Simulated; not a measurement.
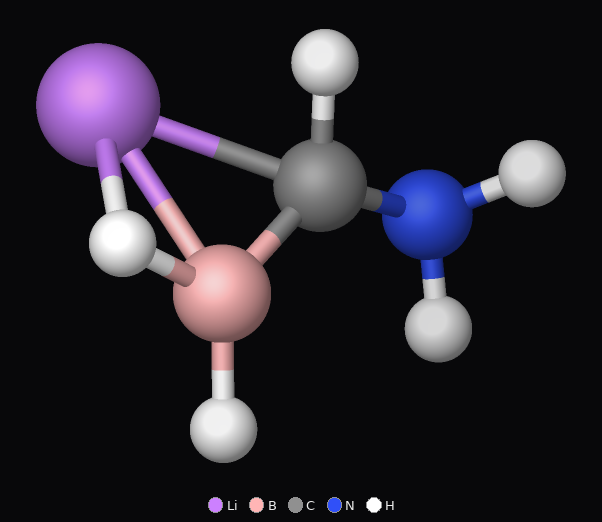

The computed structure is the end point of a PBE-D4/def2-SVP optimisation. No frequency run is at hand to confirm it as a minimum. Properties computed with RKS PBE-D4/def2-SVP.

Q: Estimate the dispersion correction.

A: −12.4 kJ/mol.

Q: Give the dipole moment at this level.

A: 4.62 D.

Run time: the run behind this (9 atoms in its input) took 50 s (wall time) on 2 threads of Arm Neoverse V1. The host was shared, and the program was a development build.
